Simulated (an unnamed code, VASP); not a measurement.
# Cross-check of GaNCl2 (Cl-GaN-Cl chair bilayer, AB) between VASP and the unnamed code

Aim: how closely do two programs agree when they are given the same cell, functional and k mesh? The cell is taken from a series of runs on this material, whose earlier steps may have relaxed or scaled it; both programs get it as it stands.

Calculated with the unnamed code; plane waves, with VASP 6.6.1 beside it; single point at PBE with D4.

## (1) The starting structure

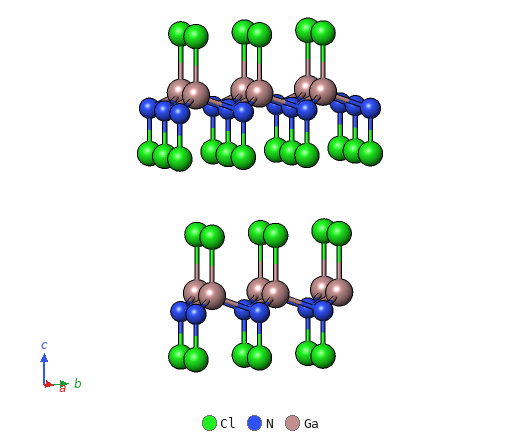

The cell as given, from the side, with the c axis up (chlorine green, nitrogen blue, gallium pink). 2×3×1 cells are drawn. Some periodic images of atoms are drawn too.

The cell holds 8 atoms: 4 Cl, 2 N and 2 Ga. Its edges and angles: a = 3.184 Å, b = 3.185 Å, c = 55.627 Å, α = 90.0°, β = 90.0°, γ = 120.0°. Vacuum lies along c.

## (2) the unnamed code: relaxation, PBE with D4

The unnamed code runs on its default PAW (the set named soft_2) files.

This run makes the geometry at which the two programs are then compared.

The input, input.yaml:

```yaml
crystal:
  lattice:
    - [3.1845, 0.0, 0.0]
    - [-1.59225, 2.7578578984, 0.0]
    - [0.0, 0.0, 55.6266666639]
  atoms:
    - { symbol: Cl, position: [0.6666666667, 0.3333333333, 0.3892018217] }
    - { symbol: "N", position: [0.6666666667, 0.3333333333, 0.4203020134] }
    - { symbol: Ga, position: [0.3333333333, 0.6666666667, 0.43186721] }
    - { symbol: Cl, position: [0.3333333333, 0.6666666667, 0.4721356663] }
    - { symbol: Cl, position: [0.0, 0.0, 0.5278643337] }
    - { symbol: "N", position: [0.0, 0.0, 0.5589645254] }
    - { symbol: Ga, position: [0.6666666667, 0.3333333333, 0.570529722] }
    - { symbol: Cl, position: [0.6666666667, 0.3333333333, 0.6107981783] }
  periodic: [true, true, false]
kpoints:
  mp_grid: { grid: [12, 12, 1] }
hamiltonian:
  xc: pbe
  dispersion: d4
scf:
  occupations: { method: fermi_dirac, width: 0.05 }
  convergence: { dr2_threshold: 1.0e-09 }
relax:
  f_tol: 0.004
  max_steps: 90
  cell: {}
output:
  write_potential: true
  write_density: true
  volumetric_format: npy
```

On the command line:

```
$ dft run input.yaml --threads 4 --pin off --max-ram 6144MiB --backend cpu --events-out ev --progress --plain --runs-dir out
```

Numbers of over 12 decimals in the logs are rounded to 6 here.

Log:

```text
Warning: relax.cell: scf.convergence.dr2_threshold = 1e-9 eV is looser than the 1.60487868916e-10 eV advised for a relaxation that steers and ends on the stress (1e-10 eV for each atom of the cell: 8, times the square of relax.cell.stress_2d_tol = 0.05 N/m over 22.3 Å (the atoms' height at the walk's start and 5 Å past either face), 2.239e-2 GPa, over a crystal's default 0.05). What an SCF threshold leaves in a stress goes as its square root, and in the free energy as the threshold itself, and one threshold admits the most on a small cell: [figures from the program's tests cut] Set scf.convergence.dr2_threshold to 1.60487868916e-10 eV or tighter. [rest of the remark cut]
Engine: dft, x86_64-unknown-linux-gnu
Pseudopotentials: kind: paw
Pseudopotential: Cl, paw, valence charge 7, recommended cutoff 420 eV (normal), Cl.paw
Pseudopotential: N, paw, valence charge 5, recommended cutoff 420 eV (normal), N.paw
Pseudopotential: Ga, paw, valence charge 13, recommended cutoff 420 eV (normal), Ga.paw
Functional definition: PBE
  parameter kappa = 0.804
  parameter beta = 0.066725
  exchange = pbe_x(kappa = kappa, mu = beta*pi^2/3)
  correlation = pbe_c(beta = beta)
Crystal: 8 atoms, lattice volume = 488.536 Å³
Basis set: ecut = 420 eV, 9629 PW (Γ), exchange–correlation on 48×48×750 points (8 copies of the dense FFT grid, shifted against one another)
Bands: 40, of which v1, the nominal top of the filled ones, is band 32 counted from 1 (31 counted from 0)
Symmetry: 6 space group operations
Space group: P3m1 (ITA 156), of the structure as read, at distance tolerance 7.9e-5 Å
k-points: 19 of 144 (time reversal used)
Non-local potential: Cl, projectors of the file, l = 0: 2, l = 1: 2, l = 2: 2
Non-local potential: N, projectors of the file, l = 0: 2, l = 1: 2, l = 2: 1
Non-local potential: Ga, projectors of the file, l = 0: 2, l = 1: 2, l = 2: 3, l = 3: 1
PAW form: soft (Blöchl's): semilocal exchange-correlation on the pseudo side does not see the compensation charge
PAW one-centre angular grid: Cl, 110 points (default); XC on 64 Gauss nodes
PAW one-centre angular grid: N, 110 points (default); XC on 64 Gauss nodes
PAW one-centre angular grid: Ga, 590 points (default); XC on 64 Gauss nodes
Initial density: superposition of atomic densities (neutral atoms: chi_scale 0, normalization atom), corrected by the library's trained network
Initial wavefunctions: pseudopotential atomic-orbital guess
Functional: x = pbe(κ = 0.804, μ = 0.219515), c = pbe(β = 0.066725)
SCF iter   1: F=—  HF=-12654.903602 eV  |F-HF|=—  |Δ(HF+E_count)|=         —  Δρ=3.13e-3  dr2=1.17e0  ethr=1.77e-3  ⟨swp⟩=14.0  Hψ=5390  notcnv=0  defer=21
preconditioner: auto → LDOS  [insulator: Δε(μ)=0.295 eV  Ē_g=14.190 eV  σ=0.050 eV  W_gap=0.88  n_scr=34 (ndim 8)  ℏωp=13.4 eV  f_vac=0.716  D(μ)=0.05/eV (n_scr^D=2)  ε∞_Penn≈1.9  β→1.0]
SCF iter   2: F=—  HF=-12656.877762 eV  |F-HF|=—  |Δ(HF+E_count)|=    1.97e0  Δρ=3.79e-2  dr2=3.07e2  ethr=1.77e-3  ⟨swp⟩=4.9  Hψ=1433  notcnv=0  defer=52  recentre
SCF iter   3: F=—  HF=-12654.880705 eV  |F-HF|=—  |Δ(HF+E_count)|=    2.00e0  Δρ=2.48e-3  dr2=9.92e-1  ethr=1.77e-3  ⟨swp⟩=4.3  Hψ=1431  notcnv=0  defer=25
SCF iter   4: F=—  HF=-12654.853576 eV  |F-HF|=—  |Δ(HF+E_count)|=   2.71e-2  Δρ=2.03e-3  dr2=8.26e-1  ethr=1.55e-3  ⟨swp⟩=1.4  Hψ=920  notcnv=0  defer=27
SCF iter   5: F=—  HF=-12654.820080 eV  |F-HF|=—  |Δ(HF+E_count)|=   3.35e-2  Δρ=1.59e-3  dr2=5.86e-1  ethr=1.29e-3  ⟨swp⟩=2.3  Hψ=1000  notcnv=0  defer=32
SCF iter   6: F=—  HF=-12654.805782 eV  |F-HF|=—  |Δ(HF+E_count)|=   1.43e-2  Δρ=1.50e-3  dr2=4.39e-1  ethr=9.16e-4  ⟨swp⟩=2.1  Hψ=1029  notcnv=0  defer=38
SCF iter   7: F=—  HF=-12654.795742 eV  |F-HF|=—  |Δ(HF+E_count)|=   1.00e-2  Δρ=1.33e-3  dr2=3.10e-1  ethr=6.86e-4  ⟨swp⟩=2.1  Hψ=829  notcnv=0  defer=37
SCF iter   8: F=—  HF=-12654.786915 eV  |F-HF|=—  |Δ(HF+E_count)|=   8.83e-3  Δρ=9.52e-4  dr2=1.54e-1  ethr=4.84e-4  ⟨swp⟩=1.9  Hψ=843  notcnv=0  defer=37
SCF iter   9: F=—  HF=-12654.782563 eV  |F-HF|=—  |Δ(HF+E_count)|=   4.35e-3  Δρ=3.63e-4  dr2=1.08e-2  ethr=2.41e-4  ⟨swp⟩=2.7  Hψ=990  notcnv=0  defer=35
SCF iter  10: F=—  HF=-12654.782338 eV  |F-HF|=—  |Δ(HF+E_count)|=   2.25e-4  Δρ=2.19e-4  dr2=6.43e-3  ethr=1.69e-5  ⟨swp⟩=1.9  Hψ=936  notcnv=0  defer=35
[...]
Basis set: ecut = 420 eV, 10757 PW (Γ), exchange–correlation on 48×48×750 points (8 copies of the dense FFT grid, shifted against one another)
[...]
preconditioner: auto → LDOS  [insulator: Δε(μ)=0.145 eV  Ē_g=13.694 eV  σ=0.050 eV  W_gap=0.60  n_scr=32 (ndim 8)  ℏωp=12.7 eV  f_vac=0.725  D(μ)=0.61/eV (n_scr^D=6)  ε∞_Penn≈1.9  β→1.0]
[...]
SCF iter   6: F=-12655.549781 eV  HF=-12655.549781 eV  |F-HF|=1.80e-9  |Δ(HF+E_count)|=   5.03e-9  Δρ=2.75e-7  dr2=6.56e-10  ethr=1.56e-12  ⟨swp⟩=11.1  Hψ=6327  notcnv=0
SCF 10 converged in 6 iterations: F = -12655.549781 eV  dr2 = 6.56e-10
relax step  10: F+E_penalty+E_count = -12655.54978101 eV  Δ(F+E_penalty+E_count) = +8.126e-5 eV  max|allowed force component| = 3.107e-4 eV/Å  Δτ_max = 0.0005 Å  P = +0.001 N/m  Ω = 544.268 Å³  energy of the carried Pulay correction = -6.367e-4 eV  fix = [c, alpha, beta]  reactions: c +0.000 N/m  (6 SCF iters, accepted)
iter 1 solved again at ethr=7.24e-7 eV; its pass at ethr=3.10e-3 eV (dr2=4.64e-4 eV) is discarded
SCF iter   1: F=—  HF=-12655.548373 eV  |F-HF|=—  |Δ(HF+E_count)|=         —  Δρ=6.26e-5  dr2=5.09e-7  ethr=7.24e-7  ⟨swp⟩=4.8  Hψ=7679  notcnv=0
eigensolver tolerance schedule: the retry pair's looser diagonalisation over-reported the residual by 910.19 of it (diagonalisation noise at 0.27 of the residual, at the tolerance the schedule requests for it); recorded, not acted on — ethr = c·dr2/N_el stays at c = 1.0e-1
preconditioner: auto → LDOS  [insulator: Δε(μ)=0.146 eV  Ē_g=13.662 eV  σ=0.050 eV  W_gap=0.60  n_scr=32 (ndim 8)  ℏωp=12.7 eV  f_vac=0.725  D(μ)=0.60/eV (n_scr^D=6)  ε∞_Penn≈1.9  β→1.0]
SCF iter   2: F=—  HF=-12655.550418 eV  |F-HF|=—  |Δ(HF+E_count)|=   2.04e-3  Δρ=5.41e-6  dr2=1.49e-7  ethr=7.95e-10  ⟨swp⟩=4.5  Hψ=2681  notcnv=0  defer=3
SCF iter   3: F=—  HF=-12655.550411 eV  |F-HF|=—  |Δ(HF+E_count)|=   6.86e-6  Δρ=4.40e-6  dr2=1.16e-7  ethr=2.32e-10  ⟨swp⟩=2.5  Hψ=1436  notcnv=0  defer=3
SCF iter   4: F=—  HF=-12655.550417 eV  |F-HF|=—  |Δ(HF+E_count)|=   6.70e-6  Δρ=1.54e-6  dr2=1.25e-8  ethr=1.82e-10  ⟨swp⟩=3.0  Hψ=1564  notcnv=0  defer=3
SCF iter   5: F=—  HF=-12655.550419 eV  |F-HF|=—  |Δ(HF+E_count)|=   1.20e-6  Δρ=3.73e-7  dr2=1.61e-9  ethr=1.95e-11  ⟨swp⟩=2.6  Hψ=1467  notcnv=0  defer=3
iter 6 met the thresholds in force, and the SCF goes on: an eigenvalue changes by 5.50 meV, over its tolerance of 1.03 meV (output.eigenvalues, Limitations)
SCF iter   6: F=-12655.550419 eV  HF=-12655.550419 eV  |F-HF|=3.46e-8  |Δ(HF+E_count)|=   2.08e-7  Δρ=7.71e-8  dr2=3.94e-11  ethr=1.56e-12  ⟨swp⟩=20.5  Hψ=6525  notcnv=0
SCF iter   7: F=-12655.550419 eV  HF=-12655.550419 eV  |F-HF|=1.95e-9  |Δ(HF+E_count)|=   3.27e-8  Δρ=2.34e-8  dr2=8.17e-12  ethr=1.00e-12  ⟨swp⟩=9.3  Hψ=4794  notcnv=0
SCF 11 converged in 7 iterations: F = -12655.550419 eV  dr2 = 8.17e-12
relax step  11: F+E_penalty+E_count = -12655.55041887 eV  Δ(F+E_penalty+E_count) = -6.379e-4 eV  max|allowed force component| = 3.544e-4 eV/Å  Δτ_max = 0.0000 Å  P = +0.002 N/m  Ω = 544.268 Å³  fix = [c, alpha, beta]  reactions: c +0.000 N/m  stress off target by 2.44e-3 N/m on what of the cell is left free  SCF on the basis re-selected at this cell (its energy is not comparable with the rows above)  (7 SCF iters)
basis re-selected at this cell: Δ(F+E_penalty+E_count) = -6.379e-4 eV, ΔP = +0.002 N/m vs the last step (what re-selecting the basis moved, of the pressure what is left beyond the Pulay correction that the steps carried, after the strain that the cell walked since its last selection, with what the two solves' SCF thresholds leave and, on support functions, any second-order correction that the steps lacked; it is no m [...]
SCF converged after 7 iterations
an eigenvalue changed by more than its tolerance at an iteration that met the thresholds in force, so the SCF went on 1 time: the last check found none over its tolerance
Free energy (F): -12655.550419 eV
Harris-Foulkes:  -12655.550419 eV  (|F-HF|=1.95e-9)
Internal energy: -12655.545054 eV  (E = F + TS)
E sigma→0 (E₀):  -12655.547737 eV
Entropy (-TS):   -0.005365 eV (-0.671 meV/atom)
Fermi energy:    -5.487409 eV
--- Per-component energies (eV) ---
  E_band       = -965.401780
  E_kinetic    = 1130.946624
  E_local      = -357125.030078  (includes V_loc(G=0)·N_el)
  E_nonlocal   = 1063.992795
  E_hartree    = 177788.821673
  E_xc         = -681.714990
  E_vxc        = -750.415404  (∫ρ·V_xc dr)
  E_paw        = -6877.305023  (= ΣΔE_a)
  E_vpaw       = -862.539599  (= ΣTr[D̂ρ^β])
  E_aug_tail   = 0.000300  (compensation charges beyond the density's cutoff)
  E_ewald      = 172046.650817
  E_disp       = -1.907173  (pairwise vdW)
  E_smearing   = -0.005365  (= −TS)
  E_closure    = 0.000000  (closes the sum)
  Σ components = -12655.550419   (vs F -12655.550419, Δ=0.00e0)
--- Forces (eV/Å), atoms counted from 1 ---
  atom   1  Cl     0.00000000    -0.00000000     0.00007024
  atom   2  N      0.00000000     0.00000000     0.00003023
  atom   3  Ga     0.00000000    -0.00000000    -0.00012354
  atom   4  Cl     0.00000000     0.00000000     0.00000895
  atom   5  Cl    -0.00000000    -0.00000000     0.00015742
  atom   6  N      0.00000000     0.00000000    -0.00001607
  atom   7  Ga     0.00000000    -0.00000000     0.00022643
  atom   8  Cl    -0.00000000    -0.00000000    -0.00035448
  max |Σ_I F_I| component: 8.10e-7 eV/Å
--- 2D stress c σ (N/m, compression-positive) ---
        0.002440       0.000000       0.000000
        0.000000       0.002440       0.000000
        0.000000       0.000000       0.000000
  P = ½ c Tr σ = 0.0024 N/m
--- Band table (eV; the first three rows and the last of 19) ---
  k-point 0: bands = [... 28 lower, -5.9766, -5.9766, -5.7005, -5.5379, -5.5379, -4.5104, -3.9795, -2.6135, ... 4 higher]
  k-point 1: bands = [... 28 lower, -6.2200, -6.0393, -5.8176, -5.5733, -5.3924, -4.1925, -3.8400, -2.4973, ... 4 higher]
  k-point 2: bands = [... 28 lower, -6.7983, -6.4216, -6.1996, -5.6721, -4.8971, -3.6584, -3.4254, -2.1689, ... 4 higher]
  k-point 18: bands = [... 28 lower, -8.2530, -7.6949, -7.5394, -7.3805, -3.8111, -2.6753, -1.4041, -0.6858, ... 4 higher]
  the weakly bound empty levels are not read free of the cell's end (no_gap_told)
--- Relaxed structure (9 steps of the walk, 9 accepted, 2 SCFs on fresh bases) ---
  F+E_penalty+E_count = -12655.55041887 eV   max|allowed force component| = 3.544e-4 eV/Å   (the final SCF, on the basis selected at the relaxed cell)
  cell:  # Å, volume = 544.2680 Å³
    - [3.361240, 1.3081417522095534e-17, 0]
    - [-1.680620, 2.910920, 0]
    - [0, 0, 55.6266666639]
  atoms:
    - { symbol: Cl, position: [0.666667, 0.333333, 0.391517] }
    - { symbol: N, position: [0.666667, 0.333333, 0.423855] }
    - { symbol: Ga, position: [0.333333, 0.666667, 0.435102] }
    - { symbol: Cl, position: [0.333333, 0.666667, 0.473342] }
    - { symbol: Cl, position: [-2.3129646347434495e-17, -1.8503717076008878e-17, 0.525061] }
    - { symbol: N, position: [-2.3129646347434492e-17, -1.8503717076008878e-17, 0.557365] }
    - { symbol: Ga, position: [0.666667, 0.333333, 0.568615] }
    - { symbol: Cl, position: [0.666667, 0.333333, 0.606806] }
```

Run time: 92 s. Hardware: 4 threads of Intel Xeon Platinum 8488C (Sapphire Rapids), shared host; peak memory 1.1 GiB.

Reading the cycles: dr2 is the Hartree energy of the density residual (eV), the measure of convergence; HF is the Harris–Foulkes estimate of the energy, which meets the free energy F at convergence.

(Continued in part 2 of 2.)

[Lines on the potential files, build, host, timing and source positions are cut from VASP's logs without a mark.]

[Logs are printed without paths, hosts, clocks, repeated set-up lines and the standing remarks that a program may print on its own settings, such as how far it seeks lower states.]

[Hosts, paths, dates, database ids (printed as entryN), source tags and the programs' standing remarks are cut or masked in the printed files.]
